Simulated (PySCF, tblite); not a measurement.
# C₄H₆O: protonation, NMR shifts, electronic excitations

What do calculations give for the protonation, NMR shifts, electronic excitations of C₄H₆O (`CCC=C=O`)?

Programs: tblite 0.8.0 and PySCF 2.14.0, with routines of our own; each step states its level. All values are computed. Atoms count from 0.

### 1 The starting structure

11 atoms, charge 0, multiplicity 1; geometry from: start built from the parent or by distance geometry.

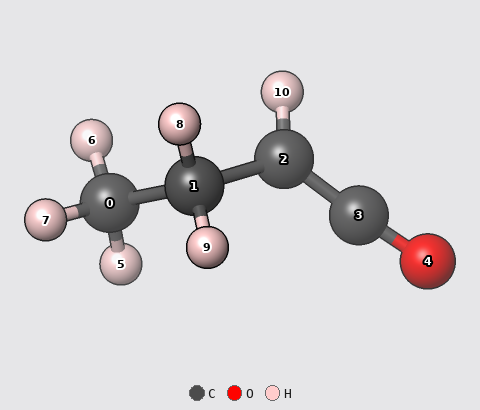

The starting geometry (carbon dark grey, oxygen red, hydrogen pink).

### 2 Geometry optimisation with GFN2-xTB

The job: settings as JSON, then the geometry in Å.

```
{"job": {"kind": "relax", "xc": "GFN2-xTB", "basis": "xTB"}, "charge": 0, "multiplicity": 1}
C     -1.316300     0.484100     0.169500
C     -0.311800    -0.519600    -0.308000
C      1.048200    -0.294400     0.356700
C      2.093100     0.115700    -0.302700
O      3.055700     0.448300    -0.844000
H     -1.043800     1.506200    -0.106300
H     -1.468700     0.459900     1.250000
H     -2.289000     0.294800    -0.289000
H     -0.633100    -1.542500    -0.021900
H     -0.228600    -0.497200    -1.372600
H      1.105200    -0.449900     1.416300
```

Run with:

```
$ OMP_NUM_THREADS=1 python redox_run.py task.json out
```

The driver reads the jobs from task.json and runs them one after another.

Output:

```text
step      E/eV     max force
  0    -425.70849    2.003
  1    -425.68366    4.737
  2    -425.75658    0.531
  3    -425.76208    0.190
  4    -425.76367    0.103
  5    -425.76558    0.074
  6    -425.76583    0.051
  7    -425.76618    0.066
  8    -425.76638    0.064
  9    -425.76655    0.039
 10    -425.76664    0.026
 11    -425.76672    0.028
 12    -425.76682    0.037
 13    -425.76694    0.037
 14    -425.76704    0.028
 15    -425.76710    0.024
 16    -425.76716    0.028
 17    -425.76723    0.034
 18    -425.76728    0.022
 19    -425.76731    0.014
 20    -425.76733    0.011
 21    -425.76736    0.018
 22    -425.76738    0.017
 23    -425.76739    0.008
```

The steps of the relaxation: (the energy doesn't fall at every step)

| step | energy from step 0 (eV) | largest force (eV/Å) |
| --- | --- | --- |
| 0 | 0.0000 | 2.0028 |
| 1 | 0.0248 | 4.7370 |
| 2 | -0.0481 | 0.5305 |
| 3 | -0.0536 | 0.1898 |
| 4 | -0.0552 | 0.1026 |
| 5 | -0.0571 | 0.0740 |
| 6 | -0.0573 | 0.0511 |
| 7 | -0.0577 | 0.0661 |
| 8 | -0.0579 | 0.0641 |
| 9 | -0.0581 | 0.0392 |
| 10 | -0.0582 | 0.0262 |
| 11 | -0.0582 | 0.0277 |
| 12 | -0.0583 | 0.0371 |
| 13 | -0.0584 | 0.0370 |
| 14 | -0.0586 | 0.0284 |
| 15 | -0.0586 | 0.0240 |
| 16 | -0.0587 | 0.0278 |
| 17 | -0.0587 | 0.0340 |
| 18 | -0.0588 | 0.0220 |
| 19 | -0.0588 | 0.0139 |
| 20 | -0.0588 | 0.0107 |
| 21 | -0.0589 | 0.0185 |
| 22 | -0.0589 | 0.0172 |
| 23 | -0.0589 | 0.0079 |

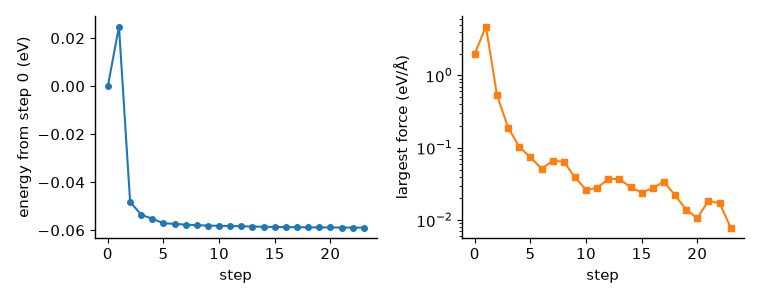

Energy and largest force along the relaxation.

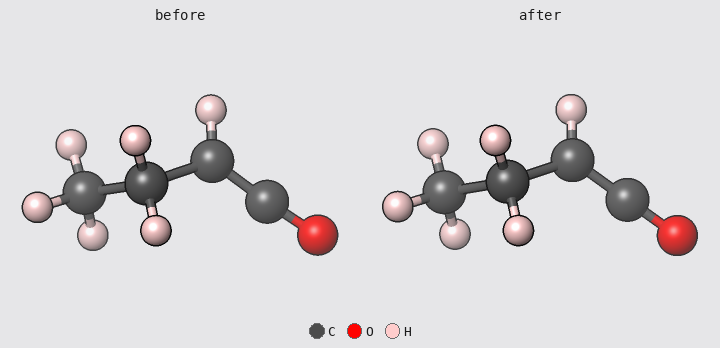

Before and after, at one scale.

Close pairs (by a distance rule), those that changed most:

| bond | before (Å) | after (Å) | change (Å) |
| --- | --- | --- | --- |
| C0–C1 | 1.498 | 1.527 | +0.029 |
| C1–H9 | 1.068 | 1.091 | +0.023 |
| C1–C2 | 1.530 | 1.510 | -0.021 |
| C1–H8 | 1.110 | 1.093 | -0.017 |
| C3–O4 | 1.153 | 1.166 | +0.013 |
| C2–C3 | 1.302 | 1.291 | -0.010 |
| C0–H5 | 1.093 | 1.088 | -0.006 |
| C2–H10 | 1.072 | 1.077 | +0.005 |

The end geometry stands in the next job.

### 3 Harmonic vibrations with GFN2-xTB

The job: settings as JSON, then the geometry in Å.

```
{"job": {"kind": "ir", "xc": "GFN2-xTB", "basis": "xTB"}, "charge": 0, "multiplicity": 1}
C     -1.332282     0.491886     0.170418
C     -0.302910    -0.535918    -0.294750
C      1.038415    -0.297815     0.355944
C      2.085728     0.106550    -0.282238
O      3.032298     0.452929    -0.868155
H     -1.018098     1.496370    -0.103852
H     -1.450932     0.451884     1.251041
H     -2.297024     0.292495    -0.290681
H     -0.648281    -1.539814    -0.034183
H     -0.194920    -0.484467    -1.379107
H      1.098855    -0.428760     1.423636
```

Output:

```text
mode    cm-1     km/mol
  1      60.7      0.95
  2     158.4      0.94
  3     240.3      0.35
  4     336.2     10.25
  5     426.1     24.82
  6     575.5     10.97
  7     599.6     21.52
  8     814.6      5.34
  9     912.1      0.39
 10    1046.1      1.28
 11    1062.0     30.96
 12    1080.5      3.22
 13    1152.4      1.63
 14    1242.6      0.47
 15    1311.8     15.85
 16    1406.3      4.20
 17    1410.4      3.65
 18    1477.4      1.16
 19    1496.3      3.51
 20    1502.1      2.13
 21    2286.8   1075.70
 22    2955.9     36.01
 23    2992.8     23.29
 24    3034.3     43.26
 25    3035.6     41.54
 26    3040.7     25.31
 27    3090.0      4.27
ZPE 231.763  H(298)-E 250.145  G(298)-E 155.539 kJ/mol  S 317.31 J/(mol K)
```

The strongest bands and the atoms that carry them (share of the mass-weighted mode):

| cm⁻¹ | km/mol | atoms |
| --- | --- | --- |
| 426 | 24.8 | C3 59 %, C2 21 %, O4 13 % |
| 1062 | 31.0 | H10 26 %, C2 18 %, C1 12 % |
| 2287 | 1075.7 | C3 70 %, O4 19 %, C2 11 % |
| 2956 | 36.0 | H8 91 % |
| 2993 | 23.3 | H9 89 % |
| 3034 | 43.3 | H7 69 %, H6 21 % |
| 3036 | 41.5 | H6 54 %, H5 20 %, H7 17 % |
| 3041 | 25.3 | H5 73 %, H6 16 % |

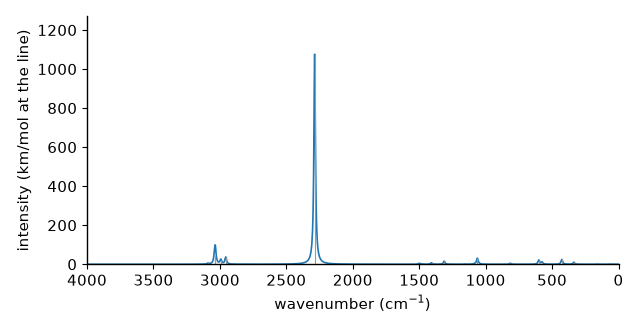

The infrared spectrum from these modes, unscaled. Lines are broadened to a width of 14 cm⁻¹ (Lorentzian).

### 4 Optimising the geometry at PBE0-D3(BJ)/def2-SVP

Settings changed since step 3:

```diff
@@ -1,2 +1,2 @@
-{"job": {"kind": "ir", "xc": "GFN2-xTB", "basis": "xTB"}, "charge": 0, "multiplicity": 1}
+{"job": {"xc": "PBE0", "basis": "def2-SVP", "d3": "d3bj", "grid": 1, "kind": "geom"}, "charge": 0, "multiplicity": 1}
 C     -1.332282     0.491886     0.170418
```

Output:

```text
step   0  E = -230.79181207  max force = 0.028127
step   1  E = -230.79373358  max force = 0.002710
step   2  E = -230.79375869  max force = 0.000385
step   3  E = -230.79376146  max force = 0.000437
optimisation converged
```

It took 29 s on 1 thread of AMD EPYC, shared host; peak memory 0.41 GiB.

The steps of the relaxation:

| step | energy from step 0 (eV) | largest force component (eV/Å) |
| --- | --- | --- |
| 0 | 0.0000 | 1.4463 |
| 1 | -0.0523 | 0.1394 |
| 2 | -0.0530 | 0.0198 |
| 3 | -0.0530 | 0.0225 |

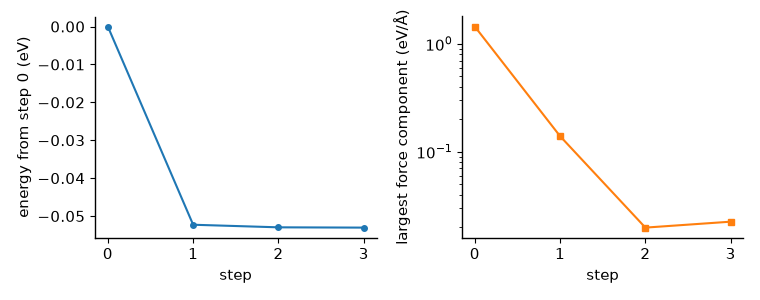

Energy and largest force along the relaxation.

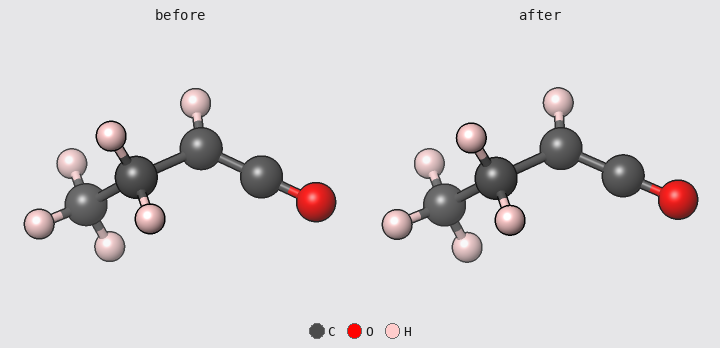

The geometry before (left) and after (right).

Close pairs (by a distance rule), those that changed most:

| bond | before (Å) | after (Å) | change (Å) |
| --- | --- | --- | --- |
| C2–C3 | 1.291 | 1.317 | +0.025 |
| C2–H10 | 1.077 | 1.094 | +0.017 |
| C0–H7 | 1.088 | 1.101 | +0.013 |
| C0–H6 | 1.088 | 1.101 | +0.013 |
| C0–H5 | 1.088 | 1.100 | +0.013 |
| C1–H9 | 1.091 | 1.101 | +0.010 |
| C1–H8 | 1.093 | 1.103 | +0.010 |
| C0–C1 | 1.527 | 1.524 | -0.003 |

The end geometry stands in the next job.

| at the end point | value |
| --- | --- |
| point group (found at 0.08 Å tolerance) | C1 |
| rotational constants (GHz, main isotopes) | 18.539, 2.350, 2.305 |
| dipole moment (D) | 1.74 |

### 5 Single point (C4H6O): M06-2X/def2-TZVP

Geometry: PBE0-D3(BJ)/def2-SVP.

The job: settings as JSON, then the geometry in Å.

```
{"job": {"kind": "sp", "xc": "M06-2X", "basis": "def2-TZVP", "grid": 3}, "charge": 0, "multiplicity": 1}
C     -1.357019     0.493032     0.172431
C     -0.304737    -0.507263    -0.291180
C      1.041140    -0.298164     0.359751
C      2.124427     0.072941    -0.290242
O      3.083183     0.389533    -0.869535
H     -1.064444     1.522391    -0.083853
H     -1.492787     0.449969     1.264329
H     -2.332423     0.286252    -0.294968
H     -0.647245    -1.533598    -0.074401
H     -0.195095    -0.455494    -1.385859
H      1.156353    -0.417616     1.441320
```

Output:

```text
coarse grid: 40736 points
cycle   1  E = -231.1274859182  dE =  7.814e-01  |g| = 6.314e-01  |ddm| = 2.541e+00
cycle   2  E = -231.0329451902  dE =  9.454e-02  |g| = 1.008e+00  |ddm| = 9.650e-01
cycle   3  E = -231.2080883674  dE = -1.751e-01  |g| = 1.036e-01  |ddm| = 6.240e-01
cycle   4  E = -231.2099900327  dE = -1.902e-03  |g| = 5.456e-02  |ddm| = 9.884e-02
cycle   5  E = -231.2107114069  dE = -7.214e-04  |g| = 9.611e-03  |ddm| = 5.185e-02
cycle   6  E = -231.2107366381  dE = -2.523e-05  |g| = 3.225e-03  |ddm| = 8.544e-03
cycle   7  E = -231.2107402392  dE = -3.601e-06  |g| = 1.018e-03  |ddm| = 3.982e-03
final grid: 129408 points
cycle   8  E = -231.2117552154  dE = -6.296e-06  |g| = 1.852e-03  |ddm| = 1.820e-02
cycle   9  E = -231.2117550498  dE =  1.657e-07  |g| = 2.279e-03  |ddm| = 2.448e-03
cycle  10  E = -231.2117560495  dE = -9.997e-07  |g| = 1.967e-04  |ddm| = 1.257e-03
cycle  11  E = -231.2117560537  dE = -4.161e-09  |g| = 2.072e-04  |ddm| = 2.728e-04
cycle  12  E = -231.2117560622  dE = -8.513e-09  |g| = 4.768e-05  |ddm| = 1.555e-04
converged SCF energy = -231.2117560622
```

It took 33 s on 1 thread of AMD EPYC, shared host; peak memory 0.6 GiB.

### 6 Relaxing the molecule with GFN2-xTB

This step treats C₄H₇O+, `CCCC#[O+]`.

The job: settings as JSON, then the geometry in Å.

```
{"job": {"kind": "relax", "xc": "GFN2-xTB", "basis": "xTB"}, "charge": 1, "multiplicity": 1}
C     -1.340800     0.486900     0.167100
C     -0.315500    -0.498600    -0.314200
C      1.058600    -0.305800     0.362900
C      2.121900     0.087600    -0.310800
O      3.080000     0.385700    -0.858200
H     -1.075400     1.520700    -0.092600
H     -1.492400     0.455800     1.253300
H     -2.321000     0.295300    -0.289900
H     -0.638200    -1.540400    -0.075600
H     -0.204500    -0.458200    -1.380600
H      1.149400    -0.421600     1.434400
H      1.021100     0.755000     0.353000
```

Output:

```text
step      E/eV     max force
  0    -425.97702    5.248
  1    -425.93871   12.442
  2    -426.47566    3.013
  3    -426.68090    1.647
  4    -426.87083    1.122
  5    -426.92449    0.794
  6    -426.99433    1.350
  7    -427.06114    1.165
  8    -427.12662    0.918
  9    -427.15352    1.037
 10    -427.19118    0.439
 11    -427.20575    0.451
 12    -427.22067    0.558
 13    -427.22976    0.350
 14    -427.24102    0.475
 15    -427.24946    0.307
 16    -427.25753    0.267
 17    -427.26430    0.423
 18    -427.27273    0.452
 19    -427.28209    0.370
 20    -427.29098    0.295
 21    -427.29705    0.222
 22    -427.30149    0.164
 23    -427.30515    0.179
 24    -427.30811    0.130
 25    -427.30998    0.111
 26    -427.31095    0.093
 27    -427.31173    0.079
 28    -427.31283    0.120
 29    -427.31417    0.160
 30    -427.31541    0.112
 31    -427.31622    0.137
 32    -427.31672    0.110
 33    -427.31721    0.098
 34    -427.31783    0.079
 35    -427.31828    0.051
 36    -427.31863    0.045
 37    -427.31895    0.044
 38    -427.31923    0.045
 39    -427.31943    0.042
 40    -427.31961    0.037
 41    -427.31981    0.036
 42    -427.32002    0.039
 43    -427.32020    0.033
 44    -427.32032    0.025
 45    -427.32047    0.034
 46    -427.32071    0.042
 47    -427.32109    0.064
 48    -427.32157    0.078
 49    -427.32214    0.076
 50    -427.32289    0.085
 51    -427.32412    0.113
 52    -427.32631    0.173
 53    -427.32972    0.204
 54    -427.33397    0.200
 55    -427.33089    1.044
 56    -427.33908    0.390
 57    -427.34114    0.394
 58    -427.34253    0.503
 59    -427.34499    0.164
 60    -427.34751    0.209
 61    -427.34869    0.127
 62    -427.34978    0.090
 63    -427.35024    0.082
 64    -427.35121    0.118
 65    -427.35148    0.093
 66    -427.35176    0.085
 67    -427.35206    0.076
 68    -427.35233    0.046
 69    -427.35254    0.039
 70    -427.35271    0.042
 71    -427.35289    0.037
 72    -427.35310    0.051
 73    -427.35328    0.044
 74    -427.35344    0.040
 75    -427.35360    0.034
 76    -427.35386    0.036
 77    -427.35421    0.047
 78    -427.35455    0.048
 79    -427.35474    0.028
 80    -427.35482    0.072
 81    -427.35485    0.040
 82    -427.35489    0.045
 83    -427.35496    0.033
 84    -427.35500    0.020
 85    -427.35506    0.028
 86    -427.35513    0.046
 87    -427.35521    0.051
 88    -427.35527    0.031
 89    -427.35530    0.012
 90    -427.35531    0.008
```

Along the way: (not every step is listed) (the energy doesn't fall at every step)

| step | energy from step 0 (eV) | largest force (eV/Å) |
| --- | --- | --- |
| 0 | 0.0000 | 5.2482 |
| 1 | 0.0383 | 12.4416 |
| 2 | -0.4986 | 3.0131 |
| 3 | -0.7039 | 1.6474 |
| 4 | -0.8938 | 1.1222 |
| 5 | -0.9475 | 0.7937 |
| 6 | -1.0173 | 1.3496 |
| 7 | -1.0841 | 1.1655 |
| 8 | -1.1496 | 0.9184 |
| 15 | -1.2724 | 0.3066 |
| 22 | -1.3245 | 0.1635 |
| 29 | -1.3372 | 0.1604 |
| 36 | -1.3416 | 0.0452 |
| 43 | -1.3432 | 0.0325 |
| 50 | -1.3459 | 0.0852 |
| 57 | -1.3641 | 0.3939 |
| 64 | -1.3742 | 0.1177 |
| 71 | -1.3759 | 0.0365 |
| 78 | -1.3775 | 0.0477 |
| 85 | -1.3780 | 0.0281 |
| 86 | -1.3781 | 0.0456 |
| 87 | -1.3782 | 0.0507 |
| 88 | -1.3783 | 0.0315 |
| 89 | -1.3783 | 0.0124 |
| 90 | -1.3783 | 0.0077 |

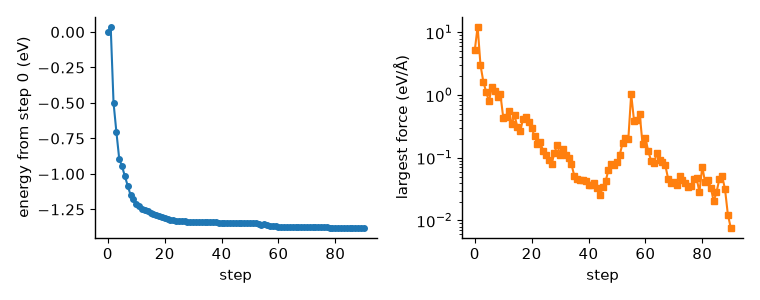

Energy and force, step by step.

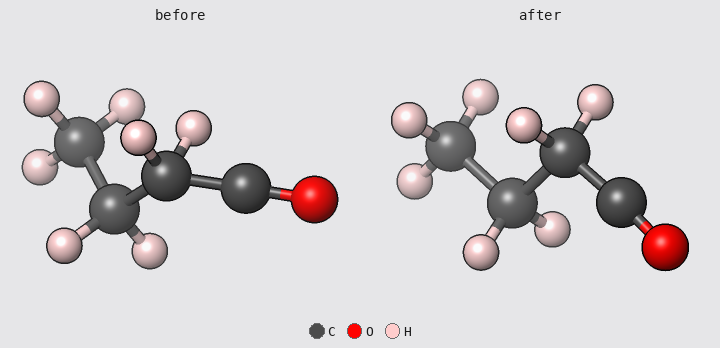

Before and after, at one scale.

Distances of close pairs at the start and the end, largest changes first:

| bond | before (Å) | after (Å) | change (Å) |
| --- | --- | --- | --- |
| C2–C3 | 1.319 | 1.375 | +0.056 |
| C2–H11 | 1.062 | 1.100 | +0.038 |
| C1–C2 | 1.544 | 1.577 | +0.033 |
| C1–H8 | 1.116 | 1.089 | -0.027 |
| C3–O4 | 1.143 | 1.119 | -0.024 |
| C2–H10 | 1.082 | 1.100 | +0.018 |
| C1–H9 | 1.073 | 1.089 | +0.017 |
| C0–C1 | 1.501 | 1.517 | +0.016 |

The end geometry stands in the next job.

### 7 Vibrational analysis with GFN2-xTB

The job: settings as JSON, then the geometry in Å.

```
{"job": {"kind": "ir", "xc": "GFN2-xTB", "basis": "xTB"}, "charge": 1, "multiplicity": 1}
C     -1.445116     0.330409     0.254192
C     -0.216998    -0.239216    -0.431010
C      1.066900     0.236544     0.351345
C      2.201098    -0.263731    -0.243050
O      3.066780    -0.713433    -0.790274
H     -1.438094     1.417014     0.251955
H     -1.533310    -0.021432     1.278470
H     -2.326154    -0.000571    -0.290848
H     -0.256201    -1.327921    -0.431954
H     -0.162853     0.111770    -1.460937
H      0.996387    -0.103219     1.395081
H      1.090888     1.336151     0.365895
```

Output:

```text
mode    cm-1     km/mol
  1      61.4      3.41
  2     131.6      2.63
  3     256.4      1.27
  4     336.8      5.75
  5     408.9      0.15
  6     561.4     10.10
  7     744.0     40.26
  8     849.5      0.02
  9     869.1      8.70
 10     984.4     13.54
 11    1019.8    107.93
 12    1041.0     38.44
 13    1087.1     17.12
 14    1137.4      4.96
 15    1186.0     62.84
 16    1227.7      3.41
 17    1278.1     16.31
 18    1300.3    113.14
 19    1410.2     16.45
 20    1455.0      5.51
 21    1463.6     22.86
 22    1471.5      8.47
 23    2318.4   1227.01
 24    2877.6     57.33
 25    2899.9     43.64
 26    3021.2      0.54
 27    3024.7      1.71
 28    3053.5      6.14
 29    3060.2      6.62
 30    3062.0      9.53
ZPE 260.779  H(298)-E 279.304  G(298)-E 184.447 kJ/mol  S 318.15 J/(mol K)
```

Which atoms move in the most intense modes:

| cm⁻¹ | km/mol | atoms |
| --- | --- | --- |
| 744 | 40.3 | H10 23 %, H11 23 %, H8 16 %, H9 16 % |
| 1020 | 107.9 | C1 26 %, H7 26 %, C0 20 % |
| 1041 | 38.4 | H11 28 %, H10 28 %, C2 16 %, O4 14 % |
| 1186 | 62.8 | C2 34 %, H11 24 %, H10 24 % |
| 1300 | 113.1 | H11 28 %, H10 28 %, C2 20 % |
| 2318 | 1227.0 | C3 65 %, O4 33 % |
| 2878 | 57.3 | H11 46 %, H10 45 % |
| 2900 | 43.6 | H10 49 %, H11 47 % |

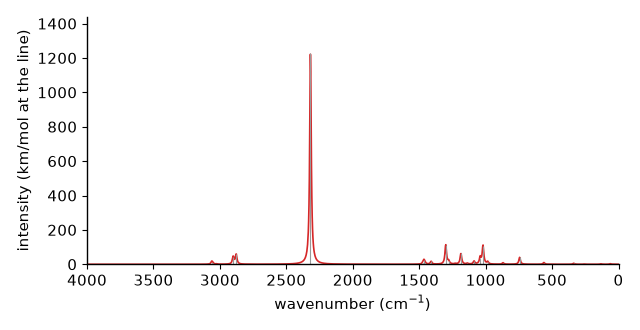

The infrared spectrum from these modes, unscaled. Lines are broadened to a width of 14 cm⁻¹ (Lorentzian).

### 8 Relaxing the molecule at PBE0-D3(BJ)/def2-SVP

This step treats C4H7O+, `CCCC#[O+]`.

Settings changed since step 7:

```diff
@@ -1,2 +1,2 @@
-{"job": {"kind": "ir", "xc": "GFN2-xTB", "basis": "xTB"}, "charge": 1, "multiplicity": 1}
+{"job": {"xc": "PBE0", "basis": "def2-SVP", "d3": "d3bj", "grid": 1, "kind": "geom"}, "charge": 1, "multiplicity": 1}
 C     -1.445116     0.330409     0.254192
```

Output:

```text
step   0  E = -231.12366113  max force = 0.036958
step   1  E = -231.12653702  max force = 0.002299
step   2  E = -231.12658635  max force = 0.000600
step   3  E = -231.12659551  max force = 0.000196
optimisation converged
```

Run time: 34 s. Hardware: 1 thread of AMD EPYC, shared host; peak memory 0.44 GiB.

The steps of the relaxation:

| step | energy from step 0 (eV) | largest force component (eV/Å) |
| --- | --- | --- |
| 0 | 0.0000 | 1.9005 |
| 1 | -0.0783 | 0.1182 |
| 2 | -0.0796 | 0.0309 |
| 3 | -0.0798 | 0.0101 |

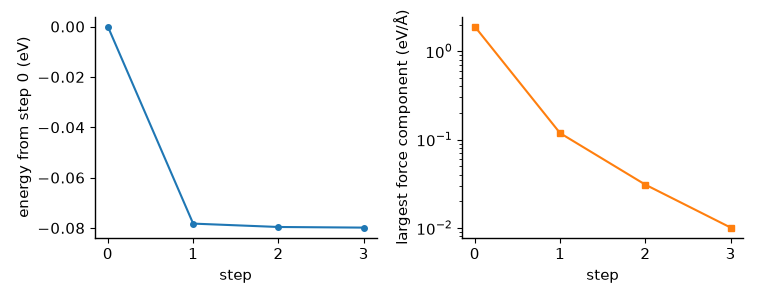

Energy and largest force along the relaxation.

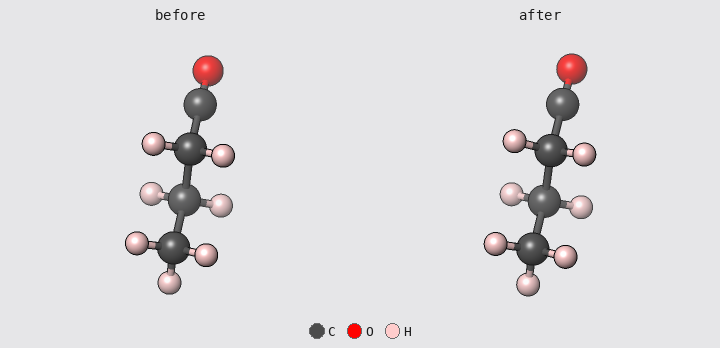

The geometry before (left) and after (right).

Distances of close pairs at the start and the end, largest changes first:

| bond | before (Å) | after (Å) | change (Å) |
| --- | --- | --- | --- |
| C2–C3 | 1.375 | 1.421 | +0.046 |
| C1–C2 | 1.577 | 1.559 | -0.018 |
| C0–H6 | 1.087 | 1.100 | +0.013 |
| C0–H5 | 1.087 | 1.100 | +0.013 |
| C0–H7 | 1.088 | 1.099 | +0.012 |
| C1–H9 | 1.089 | 1.100 | +0.011 |
| C1–H8 | 1.089 | 1.100 | +0.011 |
| C2–H10 | 1.100 | 1.109 | +0.009 |

The end geometry stands in the next job.

| at the end point | value |
| --- | --- |
| point group (found at 0.08 Å tolerance) | Cs |
| rotational constants (GHz, main isotopes) | 23.147, 2.225, 2.112 |

(Continued in part 2 of 4.)
